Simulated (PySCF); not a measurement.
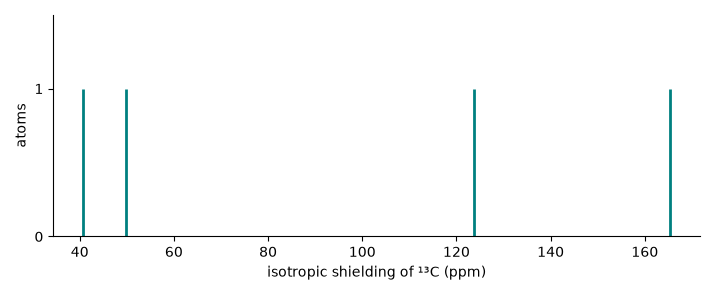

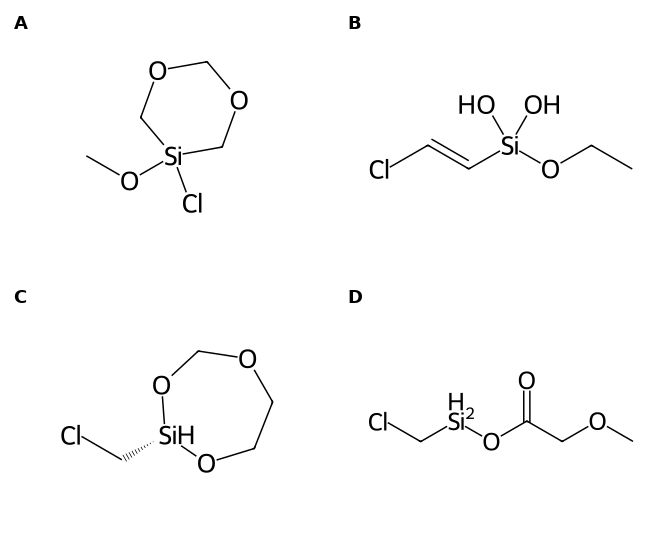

The sticks are computed shieldings of one of the molecules, for one fixed geometry (GFN2-xTB) with near-equal lines merged to their mean. Low shielding means a high chemical shift. Method: GIAO PBE0/pcSseg-1 NMR shielding, non-relativistic, gas phase (PySCF 2.14.0).

Question: Match the spectrum to a structure.

Answer: B, `CCO[Si](O)(O)/C=C/Cl`. Its 4 C atoms give lines at 40.6, 49.9, 123.7, 165.4 ppm.

The geometry is semi-empirical. Around Si such bond lengths and angles can be off by a tenth of an ångström or more and by several degrees, and values that hang on the shape move with them.

Cost: 4 timed runs behind this (PBE0/pcSseg-1 NMR shielding; inputs of 18 atoms) needed 31 to 38 s of wall time each, on one thread of Intel Xeon 6975P-C. The hosts were shared, so the times are rough.
